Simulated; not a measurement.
# Ionisation energy of two layers of 1T-HgF₂

Two layers of 1T-HgF₂ between vacuum on both sides (LDA, 30 × 30 k-points in the plane). The curve is the electrostatic potential energy of an electron, averaged over planes parallel to the surface; zero is the valence edge.

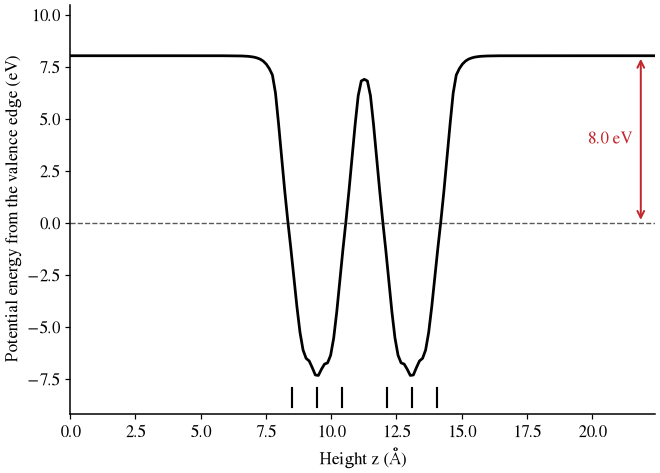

Away from the layers the potential is flat, and its height above the valence edge is the ionisation energy: 8.0 eV on both faces. The ticks at the foot mark the six atomic layers, 5.5 Å from the first to the last. Near the atoms the curve depends on how their cores are smoothed; only its flat parts count here. LDA puts the valence edge too high as a rule, so measured ionisation energies tend to be larger. Whether such a sheet can be made isn't tested here.

Unless a measurement is named, the values are calculated.

Cost of the run (SCF and DOS, LDA, HgF2, 6 atoms, k-mesh 30×30×1, cutoff 600 eV): 3.8 min of wall time on 2 threads of Arm Neoverse N1, shared host.
